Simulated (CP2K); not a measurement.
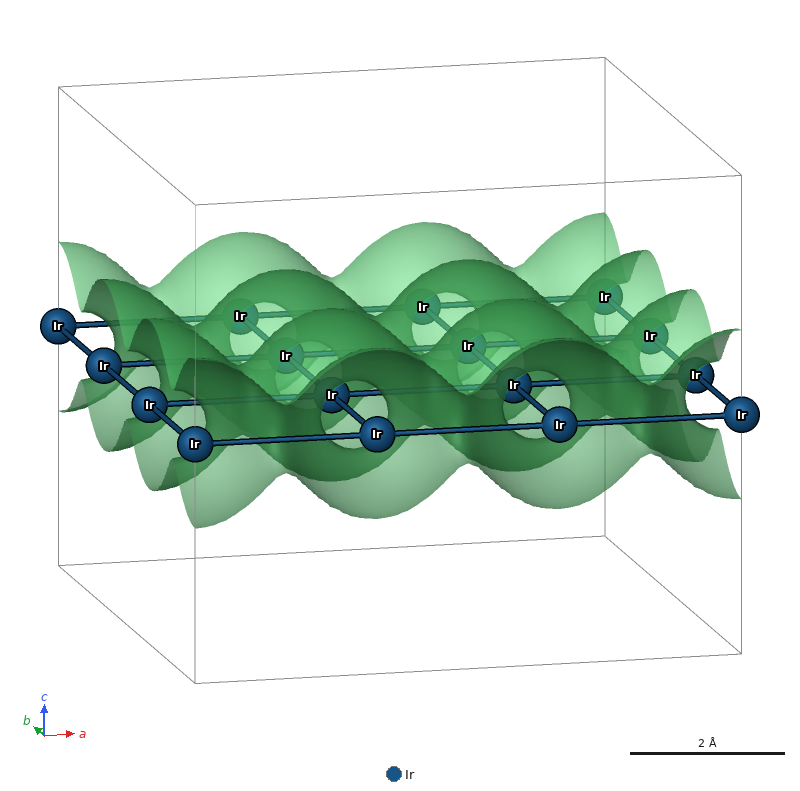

Figure 1: Ir. Isosurface of the valence charge density (pseudo) at 0.5 e/Å³ (green), seen slightly off an axis. Sticks mark near contacts.

Theory: Kohn-Sham DFT of a periodic cell, PBE, GTH-PBE with UZH-TZVP basis (CP2K 2026.2).

Input

```
&GLOBAL
  PROJECT ir_workfunction
  RUN_TYPE ENERGY_FORCE
  PRINT_LEVEL LOW
&END GLOBAL
&FORCE_EVAL
  METHOD QS
  &DFT
    BASIS_SET_FILE_NAME BASIS_MOLOPT_UZH
    POTENTIAL_FILE_NAME POTENTIAL_UZH
    &MGRID
      CUTOFF 450
      REL_CUTOFF 60
      NGRIDS 4
    &END MGRID
    &QS
      METHOD GPW
      EPS_DEFAULT 1.0E-10
    &END QS
    &KPOINTS
      SCHEME MONKHORST-PACK 11 11 1
      GAMMA_CENTERED T
      SYMMETRY T
      SYMMETRY_BACKEND SPGLIB
    &END KPOINTS
    &SCF
      SCF_GUESS ATOMIC
      EPS_SCF 1.0E-6
      MAX_SCF 100
      ADDED_MOS 11
      CHOLESKY OFF
      EPS_EIGVAL 1.0E-7
      &DIAGONALIZATION ON
        ALGORITHM STANDARD
      &END DIAGONALIZATION
      &MIXING ON
        METHOD BROYDEN_MIXING
        ALPHA 0.2
        BETA 1.5
        NBUFFER 8
      &END MIXING
      &SMEAR ON
        METHOD FERMI_DIRAC
        ELECTRONIC_TEMPERATURE [K] 580.226
      &END SMEAR
    &END SCF
    &XC
      &XC_FUNCTIONAL
        &GGA_X_PBE
        &END GGA_X_PBE
        &GGA_C_PBE
        &END GGA_C_PBE
      &END XC_FUNCTIONAL
    &END XC
    &PRINT
      &KPOINTS ON
      &END KPOINTS
      &MULLIKEN ON
      &END MULLIKEN
      &MO ON
        ENERGIES T
        OCCUPATION_NUMBERS T
        &EACH
          QS_SCF 0
        &END EACH
        ADD_LAST NUMERIC
      &END MO
      &LOWDIN ON
      &END LOWDIN
      &HIRSHFELD ON
        SHAPE_FUNCTION DENSITY
      &END HIRSHFELD
      &E_DENSITY_CUBE ON
        STRIDE 1
      &END E_DENSITY_CUBE
      &V_HARTREE_CUBE ON
        STRIDE 1
      &END V_HARTREE_CUBE
      &ELF_CUBE ON
        STRIDE 1
      &END ELF_CUBE
    &END PRINT
  &END DFT
  &SUBSYS
    &CELL
      A 2.4518400000 0.0000000000 0.0000000000
      B 0.0000000000 2.4518400000 0.0000000000
      C 0.0000000000 0.0000000000 23.8000000000
      PERIODIC XYZ
    &END CELL
    &COORD
      Ir  0.0000000000 0.0000000000 7.0000560000
    &END COORD
    &KIND Ir
      BASIS_SET TZVP-MOLOPT-PBE-GTH-q17
      POTENTIAL GTH-PBE-q17
    &END KIND
    &PRINT
      &ATOMIC_COORDINATES ON
      &END ATOMIC_COORDINATES
      &CELL ON
      &END CELL
    &END PRINT
  &END SUBSYS
  &PRINT
    &FORCES ON
    &END FORCES
  &END PRINT
&END FORCE_EVAL
```

Launched as:

```sh
OMP_NUM_THREADS=2 cp2k.psmp -i ir_workfunction.inp -o ir_workfunction.out
```

Q: How is the density connected at this value?

A: At this value the density is joined into sheets; it holds about 85 % of the electrons treated as valence. It bridges the sampled Ir–Ir (2.45 Å) contact, where the density stays above the isovalue. On the grid the lowest density along these lines, outside the cores, is 0.64 e/Å³ (Ir–Ir, 2.45 Å).

Timing: the CP2K run behind this needed 12 s on 2 threads of Arm Neoverse V2. The host was shared with other jobs.
